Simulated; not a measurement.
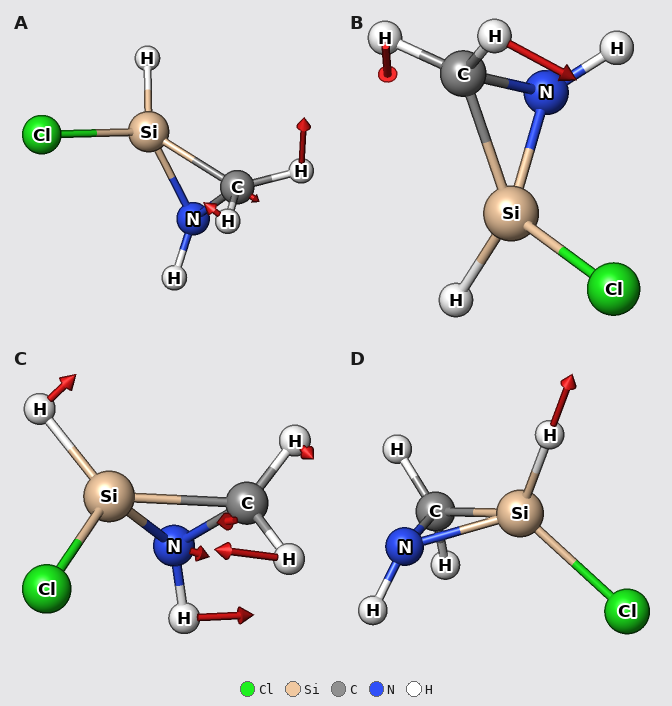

4 normal modes of one molecule or complex, as arrows. Harmonic vibrations computed with RKS PBE0-D4/def2-TZVP at a stationary point of the same level.

### Match the panels to the wavenumbers 795 cm⁻¹, 1109 cm⁻¹, 1468 cm⁻¹, 2291 cm⁻¹.

A: 1109 cm⁻¹
B: 1468 cm⁻¹, angle bending
C: 795 cm⁻¹
D: 2291 cm⁻¹, Si–H stretching

Time and hardware: the PBE0-D4/def2-TZVP vibrational analysis behind this (8 atoms in its input) took 2.3 min on 2 threads of Intel Xeon Platinum 8259CL. The host was shared, so the time is rough. The program was a development build.
